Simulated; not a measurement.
# States layer by layer in Se/Rh(100)

The density of states of Se/Rh(100), projected onto the atoms of each layer (PBE-D3(BJ), 6 × 6 k-points in the plane). Symbols along the top name the layers, the dashed line is the Fermi level. The brightest or darkest 1 % of values share one colour.

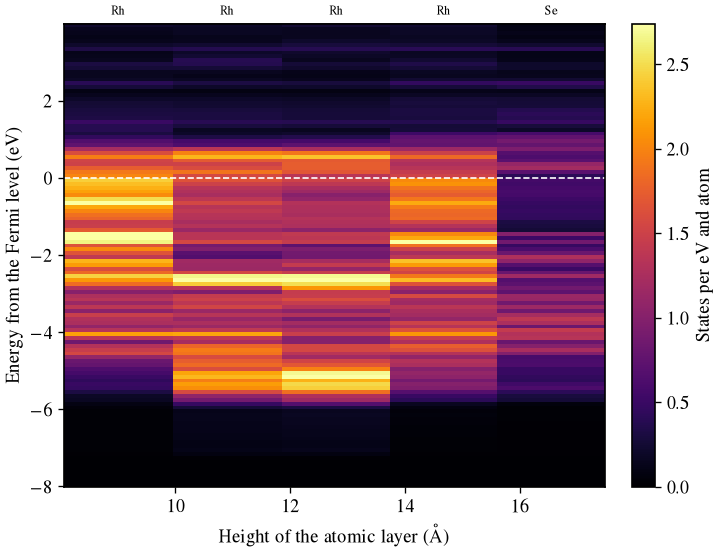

Within 1 eV of the Fermi level the Rh layer at 9.0 Å has the most states, 1.87 per eV and atom, and the Se layer at 16.5 Å (one atom a cell, where full layers have four) the fewest, 0.66. There is one Se atom to 28.9 Å² of surface. Se sits on the upper face alone, at bridge sites; whether it would rather sit elsewhere isn't told here. The lower face is bare.

Unless a measurement is named, the values are calculated.

Measured cost: 10 min on 4 threads of Arm Neoverse N1, shared host (relaxation of atoms and DOS, PBE-D3(BJ), Rh16Se, 17 atoms, k-mesh 6×6×1, cutoff 420 eV).
